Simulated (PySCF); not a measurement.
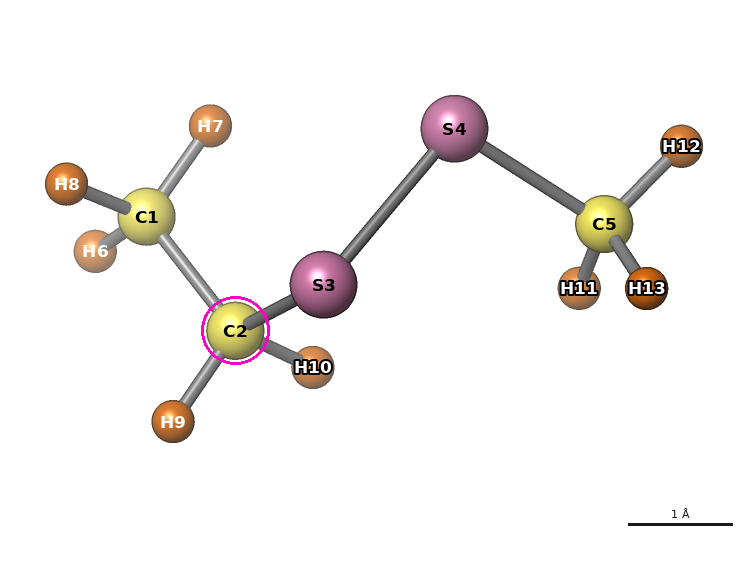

Orthographic view. Atoms fade into the background with distance from the viewer. The geometry was computed by an optimisation with PBE0-D3(BJ)/def2-SVP. No frequency run is at hand to confirm it as a minimum.

Which atoms are bonded to the circled atom?

Answer. The circled atom is C2; it is bonded to C1, S3, H9, H10.

Which atom is farthest from the viewer?

Answer. H6, 1.5 Å behind the mean position.

What is the shortest path along bonds from the circled atom to H13?

Answer. C2–S3–S4–C5–H13, 4 bonds; through space the two are 4.17 Å apart.

Of C1 and H8, which is nearer the viewer?

Answer. H8; the bond to C1 points away from the viewer, so it looks shorter than its 1.10 Å.

Time and hardware: the PBE0-D3(BJ)/def2-SVP geometry optimisation behind this (13 atoms in its input) needed 18 s (wall time) on one thread (processor not recorded).
